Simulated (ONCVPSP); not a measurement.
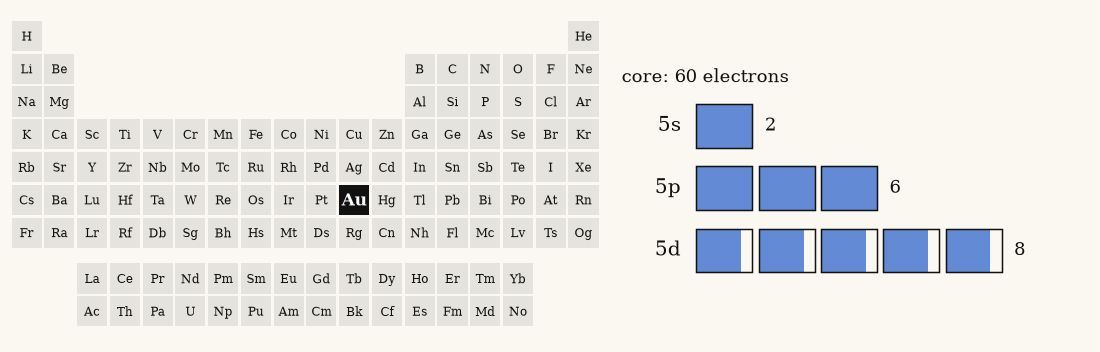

Figure 1. Left, the place of gold in the periodic table; right, the valence shells of the reference configuration: a box for each of the 2l + 1 orbitals, shaded by the share of the shell that is filled, with the electron count at the right.

Pseudopotential generation, with input and output: Au

System: gold (Au, Z = 79), core [Kr] 4d10 4f14, reference valence 5s2 5p6 5d8 (an ion of charge +3), valence charge 19.
Method: ONCV potential, PBE, scalar-relativistic, made with ONCVPSP 4.0.1.

The input:
```
# ATOM AND REFERENCE CONFIGURATION
# atsym  z   nc   nv     iexc    psfile
  Au 79.00   10    3        4      upf
#
#   n    l    f
    1    0    2.00
    2    0    2.00
    2    1    6.00
    3    0    2.00
    3    1    6.00
    3    2   10.00
    4    0    2.00
    4    1    6.00
    4    2   10.00
    4    3   14.00
    5    0    2.00
    5    1    6.00
    5    2    8.00
#
# PSEUDOPOTENTIAL AND OPTIMIZATION
# lmax
    2
#
#   l,   rc,      ep,       ncon, nbas, qcut
    0    1.05    0.00    3    7    6.60
    1    1.60    0.00    3    6    8.10
    2    1.90    0.00    4    9    9.40
#
# LOCAL POTENTIAL
# lloc, lpopt,  rc(5),   dvloc0
    4    5    1.00    1.50
#
# VANDERBILT-KLEINMAN-BYLANDER PROJECTORs
# l, nproj, debl
    0    2    1.70
    1    3    0.50
    2    2    3.40
#
# MODEL CORE CHARGE
# icmod, fcfact, rcfact
    2    0.65    0.60
#
# LOG DERIVATIVE ANALYSIS
# epsh1, epsh2, depsh
   -7.00    5.00    0.04
#
# OUTPUT GRID
# rlmax, drl
    6.00    0.01
#
# TEST CONFIGURATIONS
# ncnf
    4
# nvcnf
#   n    l    f
    4
    5    0    2.00
    5    1    6.00
    5    2   10.00
    6    0    1.00
#
    3
    5    0    2.00
    5    1    6.00
    5    2   10.00
#
    3
    5    0    2.00
    5    1    6.00
    5    2    9.00
#
    4
    5    0    2.00
    5    1    6.00
    5    2   10.00
    6    0    0.50
#
```

Command:
```bash
oncvpsp.x < Au.dat > Au.out
```

Log (extracts):
```
ONCVPSP  (Optimized Norm-Conservinng Vanderbilt PSeudopotential)
scalar-relativistic version 4.0.1

#   n    l    f        energy (Ha)
    1    0    2.00    -2.9702770E+03
    2    0    2.00    -5.2517380E+02
    2    1    6.00    -4.5411922E+02
    3    0    2.00    -1.2498366E+02
    3    1    6.00    -1.0437852E+02
    3    2   10.00    -8.2392472E+01
    4    0    2.00    -2.8181947E+01
    4    1    6.00    -2.1426871E+01
    4    2   10.00    -1.3323102E+01
    4    3   14.00    -4.3267358E+00
    5    0    2.00    -5.3159918E+00
    5    1    6.00    -3.5161866E+00
    5    2    8.00    -1.4930647E+00

Reference configufation results
  iterations    21
  all-electron total energy (Ha)   -1.90095003D+04

Begin loop to  construct optimized pseudo wave functions
and semi-local pseudopoentials for all angular momenta

WARNING wellstate: negative energy specified for n= 6 l=  0
WARNING scattering state with energy  0.25000000
WARNING will be used for the first projector

   Wellstate for l =  0  n =  8
     eigenvalue =   0.2500
     asymptotic potential =   0.7500
     half-point radius =  4.8577

Calculating optimized projector #   1

 for l=   0

    Fraction of norm inside rc  0.696296
    Optimizing pswf for qcut=   6.59 a_B^-1,  ecut=  21.72 Ha
    Residual kinetic energy error=  1.95D-02 Ha

    Energy error per electron        Cutoff
         Ha          eV             Ha
         0.01000     0.27211       35.51
         0.00100     0.02721      124.44

Calculating optimized projector #   2

 for l=   0

    Fraction of norm inside rc  0.013421
    Optimizing pswf for qcut=   6.59 a_B^-1,  ecut=  21.72 Ha
    Residual kinetic energy error=  2.84D-03 Ha

    Energy error per electron        Cutoff
         Ha          eV             Ha
         0.01000     0.27211       16.85
         0.00100     0.02721       26.85
         0.00010     0.00272       79.26
         0.00001     0.00027      139.06

WARNING wellstate: negative energy specified for n= 6 l=  1
WARNING scattering state with energy  0.25000000
WARNING will be used for the first projector

   Wellstate for l =  1  n =  7
     eigenvalue =   0.2500
     asymptotic potential =   0.7500
     half-point radius =  2.7671

   Wellstate for l =  1  n =  8
     eigenvalue =   0.7500
     asymptotic potential =   1.2500
     half-point radius =  4.4256

Calculating optimized projector #   1

 for l=   1

    Fraction of norm inside rc  0.922208
    Optimizing pswf for qcut=   8.10 a_B^-1,  ecut=  32.78 Ha
    Residual kinetic energy error=  3.17D-06 Ha

    Energy error per electron        Cutoff
         Ha          eV             Ha
         0.01000     0.27211       11.77
         0.00100     0.02721       14.68
         0.00010     0.00272       24.58
         0.00001     0.00027       29.70

Calculating optimized projector #   2

 for l=   1

    Fraction of norm inside rc  0.035750
    Optimizing pswf for qcut=   8.10 a_B^-1,  ecut=  32.78 Ha
    Residual kinetic energy error=  2.96D-06 Ha

    Energy error per electron        Cutoff
         Ha          eV             Ha
         0.01000     0.27211        9.50
         0.00100     0.02721       13.00
         0.00010     0.00272       24.33
         0.00001     0.00027       30.03

Calculating optimized projector #   3

 for l=   1

    Fraction of norm inside rc  0.034979
    Optimizing pswf for qcut=   8.10 a_B^-1,  ecut=  32.78 Ha
    Residual kinetic energy error=  3.50D-06 Ha

    Energy error per electron        Cutoff
         Ha          eV             Ha
         0.01000     0.27211        9.79
         0.00100     0.02721       13.36
         0.00010     0.00272       24.90
         0.00001     0.00027       30.51

   Wellstate for l =  2  n =  8
     eigenvalue =   1.9069
     asymptotic potential =   2.4069
     half-point radius =  3.9311

Calculating optimized projector #   1

 for l=   2

    Fraction of norm inside rc  0.823341
    Optimizing pswf for qcut=   9.40 a_B^-1,  ecut=  44.16 Ha
    Residual kinetic energy error=  2.73D-09 Ha

    Energy error per electron        Cutoff
         Ha          eV             Ha
         0.01000     0.27211       17.39
         0.00100     0.02721       22.76
         0.00010     0.00272       27.65
         0.00001     0.00027       32.04

Calculating optimized projector #   2

 for l=   2

    Fraction of norm inside rc  0.063111
    Optimizing pswf for qcut=   9.40 a_B^-1,  ecut=  44.16 Ha
    Residual kinetic energy error=  1.87D-09 Ha

    Energy error per electron        Cutoff
         Ha          eV             Ha
         0.01000     0.27211       15.35
         0.00100     0.02721       20.69
         0.00010     0.00272       25.50
         0.00001     0.00027       29.54

Construct Vanderbilt / Kleinmman-Bylander projectors

B matrix Hermiticity error, ll=   0
   1   2    6.9375E-04

  Orthonormal projector coefficients  2.3558E+01  5.4616E+00

B matrix Hermiticity error, ll=   1
   1   2   -4.2080E-04
   1   3    4.5689E-04
   2   3    1.5393E-05

  Orthonormal projector coefficients  1.6043E+01  4.2818E+00  6.4120E-01

B matrix Hermiticity error, ll=   2
   1   2    2.8853E-04

  Orthonormal projector coefficients  7.4450E+00  9.3469E-01

Model core correction analysis
  based on d2Exc/dn_idn_j

d2excae - all-electron derivatives

   -3.030430D-02   -2.616812D-02   -1.501659D-02
   -2.616818D-02   -2.567597D-02   -1.843400D-02
   -1.501661D-02   -1.843397D-02   -2.095647D-02

d2excps - pseudofunction derivatives with no core correction

   -4.403533D-02   -3.594791D-02   -1.898281D-02
   -3.594875D-02   -3.177525D-02   -2.061457D-02
   -1.898329D-02   -2.061464D-02   -2.197978D-02

rms 2nd derivative error    7.141964E-03

amplitude prefactor, scale prefactor
   16.2006    1.1130

d2excps - pseudofunction derivatives with core correction

   -2.894214D-02   -2.546170D-02   -1.613057D-02
   -2.546181D-02   -2.441551D-02   -1.866405D-02
   -1.613065D-02   -1.866400D-02   -2.157701D-02

rms 2nd derivative error    9.076963E-04

Pseudoatom total energy -135.321793

Diagnostic tests using Vanderbilt-Kleinman-Bylander pseudopotentials
  1 or more projectors used as specified by nproj input data

   l    rcore       rmatch      e in        delta e   norm test  slope test

   0   1.0550770   1.0871114  -5.3159918   0.0003467   1.0002873   1.0004808
   0   1.0550770   1.0871114   0.2500000  -0.0000562   1.0011417   1.0011417

   1   1.6037727   1.6524667  -3.5161866   0.0000064   1.0002401   1.0002469
   1   1.6037727   1.6524667   0.2500000   0.0001118   1.0003827   1.0003827
   1   1.6037727   1.6524667   0.7500000   0.0001327   1.0003812   1.0003812

   2   1.9075865   1.9655050  -1.4930647  -0.0000017   1.0001008   1.0001160
   2   1.9075865   1.9655050   1.9069353   0.0000765   1.0002503   1.0002503

 Testing for bound ghosts
   n   l    E NL Schr. Eq   E Basis Diag.   E Cutoff

   1   0       -5.315645       -5.315663    169.19

   2   1       -3.516180       -3.516185     87.19

   3   2       -1.493066       -1.493034    122.04

 Testing for highly-localized positive-energy ghosts
       l    <radius>/rc     E Basis Diag.   E Cutoff

       0        0.407379        5.284957    169.19  WARNING - GHOST(+)

       1        0.874851       16.535455     87.19  WARNING - GHOST(+)

Test configuration 0

   n   l     f        eae           eps        diff
   1   0  2.0000-2970.27701397
   2   0  2.0000 -525.17380356
   2   1  6.0000 -454.11921575
   3   0  2.0000 -124.98366221
   3   1  6.0000 -104.37851569
   3   2 10.0000  -82.39247151
   4   0  2.0000  -28.18194718
   4   1  6.0000  -21.42687137
   4   2 10.0000  -13.32310224
   4   3 14.0000   -4.32673582
   5   0  2.0000   -5.31599183   -5.31564514    3.47D-04
   5   1  6.0000   -3.51618655   -3.51618017    6.38D-06
   5   2  8.0000   -1.49306472   -1.49306641   -1.69D-06

    Total energies and differences
      AE_ref= -1.90095003D+04  AE_tst= -1.90095003D+04  dif=  0.00D+00
      PS_ref= -1.35321793D+02  PS_tst= -1.35321793D+02  dif=  2.27D-13
      PSP excitation error= -2.27D-13

Test configuration 1

   n   l     f        eae           eps        diff
   1   0  2.0000-2968.92589778
   2   0  2.0000 -523.82239757
   2   1  6.0000 -452.76777819
   3   0  2.0000 -123.63495332
   3   1  6.0000 -103.02982059
   3   2 10.0000  -81.04334170
   4   0  2.0000  -26.83501075
   4   1  6.0000  -20.08010982
   4   2 10.0000  -11.97652401
   4   3 14.0000   -2.98117312
   5   0  2.0000   -3.98249004   -3.98182172    6.68D-04
   5   1  6.0000   -2.19696170   -2.19643858    5.23D-04
   5   2 10.0000   -0.25273410   -0.25273431   -2.07D-07
   6   0  1.0000   -0.21176012   -0.21189165   -1.32D-04

    Total energies and differences
      AE_ref= -1.90095003D+04  AE_tst= -1.90118705D+04  dif= -2.37D+00
      PS_ref= -1.35321793D+02  PS_tst= -1.37692557D+02  dif= -2.37D+00
      PSP excitation error=  6.24D-04

Test configuration 2

   n   l     f        eae           eps        diff
   1   0  2.0000-2969.23845579
   2   0  2.0000 -524.13205489
   2   1  6.0000 -453.07748944
   3   0  2.0000 -123.94533868
   3   1  6.0000 -103.34021348
   3   2 10.0000  -81.35347159
   4   0  2.0000  -27.14592613
   4   1  6.0000  -20.39101133
   4   2 10.0000  -12.28732625
   4   3 14.0000   -3.29206627
   5   0  2.0000   -4.29519845   -4.29518428    1.42D-05
   5   1  6.0000   -2.51159431   -2.51133334    2.61D-04
   5   2 10.0000   -0.56330305   -0.56327472    2.83D-05

    Total energies and differences
      AE_ref= -1.90095003D+04  AE_tst= -1.90115247D+04  dif= -2.02D+00
      PS_ref= -1.35321793D+02  PS_tst= -1.37346472D+02  dif= -2.02D+00
      PSP excitation error=  3.07D-04

Test configuration 3

   n   l     f        eae           eps        diff
   1   0  2.0000-2969.72618425
   2   0  2.0000 -524.62115712
   2   1  6.0000 -453.56656093
   3   0  2.0000 -124.43344283
   3   1  6.0000 -103.82830940
   3   2 10.0000  -81.84179869
   4   0  2.0000  -27.63340372
   4   1  6.0000  -20.87845512
   4   2 10.0000  -12.77477372
   4   3 14.0000   -3.77917787
   5   0  2.0000   -4.77767282   -4.77740762    2.65D-04
   5   1  6.0000   -2.98759060   -2.98729614    2.94D-04
   5   2  9.0000   -1.00452237   -1.00446894    5.34D-05

    Total energies and differences
      AE_ref= -1.90095003D+04  AE_tst= -1.90107453D+04  dif= -1.24D+00
      PS_ref= -1.35321793D+02  PS_tst= -1.36567010D+02  dif= -1.25D+00
      PSP excitation error=  2.42D-04

Test configuration 4

   n   l     f        eae           eps        diff
   1   0  2.0000-2969.07622822
   2   0  2.0000 -523.97139902
   2   1  6.0000 -452.91680360
   3   0  2.0000 -123.78431992
   3   1  6.0000 -103.17919078
   3   2 10.0000  -81.19258655
   4   0  2.0000  -26.98464246
   4   1  6.0000  -20.22973741
   4   2 10.0000  -12.12610851
   4   3 14.0000   -3.13081005
   5   0  2.0000   -4.13307867   -4.13270872    3.70D-04
   5   1  6.0000   -2.34855762   -2.34815166    4.06D-04
   5   2 10.0000   -0.40282954   -0.40282011    9.43D-06
   6   0  0.5000   -0.34454475   -0.34472606   -1.81D-04

    Total energies and differences
      AE_ref= -1.90095003D+04  AE_tst= -1.90117318D+04  dif= -2.23D+00
      PS_ref= -1.35321793D+02  PS_tst= -1.37553781D+02  dif= -2.23D+00
      PSP excitation error=  4.89D-04
```

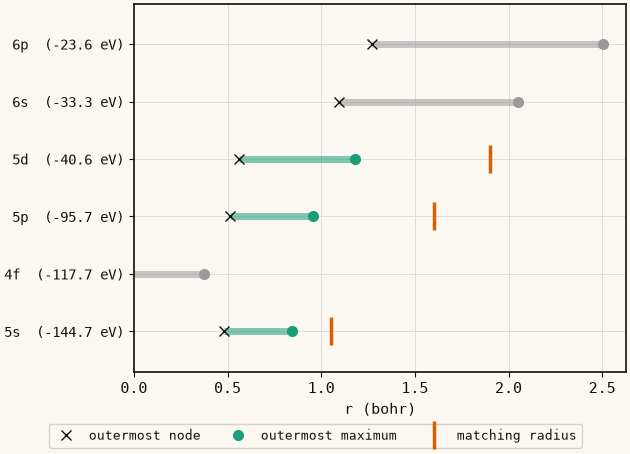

Figure 2. Outer shells of the all-electron reference atom: each bar runs from the outermost node (or the nucleus) to the outermost maximum of u(r); the tick is the radius chosen for the pseudo-wave. Shells without a tick have no pseudo-wave of their own. Levels, nodes and maxima are from ld1.x, scalar-relativistic.

- Radii against the shells: 5s: 1.05 bohr, outside the maximum; 5p: 1.60 bohr, outside the maximum; 5d: 1.90 bohr, outside the maximum.

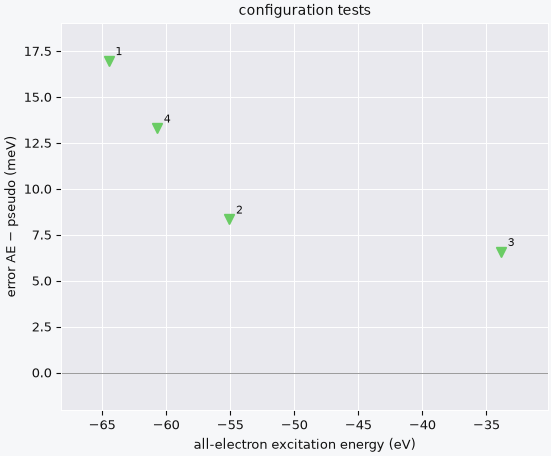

Figure 3. Errors, all-electron minus pseudo, of the energies of valence configurations relative to the unpolarised reference 5s2 5p6 5d8. Points: 1 = 5s2 5p6 5d10 6s1; 2 = 5s2 5p6 5d10; 3 = 5s2 5p6 5d9; 4 = 5s2 5p6 5d10 6s0.5.

- Worst configuration: 5s2 5p6 5d10 6s1 (neutral): the error is +17 meV on an all-electron energy of -64.49 eV relative to the reference, or 0.026 %.
- Configurations within 10 meV and within 50 meV: 2 and 4 of 4.
- Errors in meV: 5s2 5p6 5d10 6s1: +17; 5s2 5p6 5d10: +8.4; 5s2 5p6 5d9: +6.6; 5s2 5p6 5d10 6s0.5: +13.

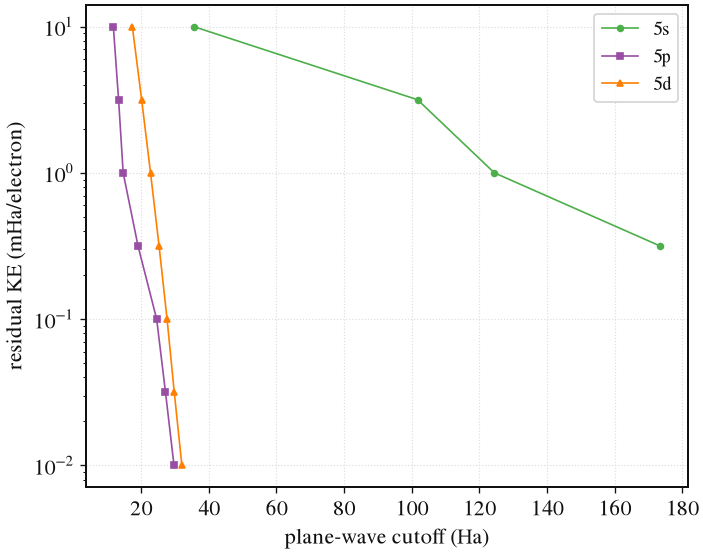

Figure 4. Residual kinetic energy of the pseudo-waves (the first of each channel, and further valence shells) beyond the plane-wave cutoff, as the generator prints it.

- Hardest wave at 1 mHa per electron: 5s, with rc = 1.05 bohr and qcut = 6.6 1/bohr. The optimisation minimises, but can't always remove, the kinetic energy above qcut²/2 = 21.8 Ha, and a larger rc would as a rule soften the wave at some cost in transferability.
- Cutoffs for the occupied states: 124 Ha for 1 mHa and more than the generator's table reaches for 0.1 mHa per electron. The first is set by 5s.
- Cutoffs for 1 mHa per electron: 5s: 124 Ha; 5d: 23 Ha; 5p: 15 Ha.

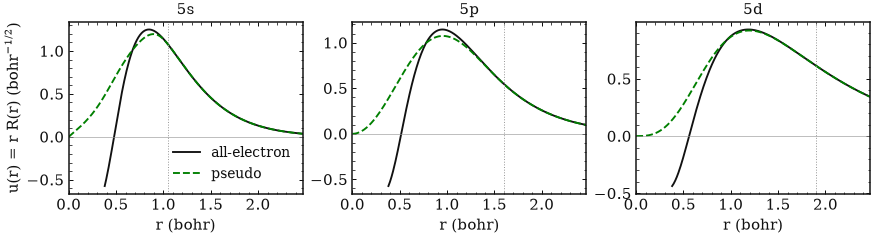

Figure 5. All-electron valence functions (solid) with their pseudo partners (dashed). Dotted lines mark the matching radii. The innermost oscillations of some all-electron curves aren't drawn. Pseudo-waves: 5s has no node; 5p has no node; 5d has no node.

Results in brief:

- outcome: generated
- cutoffs needed: 124 Ha and more than the generator's table reaches (the cutoffs at which the residual kinetic energy of the hardest occupied pseudo-wave falls to 1 and 0.1 mHa per electron)
- ghost test: no bound ghost flagged; GHOST(+) flagged for s at 143.8 eV (flags above 300 eV left out)
- largest excitation error: +17 meV (all-electron minus pseudo) for 5s2 5p6 5d10 6s1, out of 4 test configurations
- rms error of d²Exc/dni dnj: 7.14 mHa without and 0.91 mHa with the model core
- range over which the phases arctan(r R′/R) at the test radius agree within 0.05 rad (a looser test near the poles than one of phase shifts): s: up to about 4.9 Ha; p: over the whole range computed; d: over the whole range computed; f: not judged, local potential alone
- hardware: 1 CPU thread, shared host
- wall time: 6.2 s

Remarks:

Warnings of the program, in the generation or the tests: wellstate: negative energy specified for n= 6 l= 0; wellstate: negative energy specified for n= 6 l= 1.
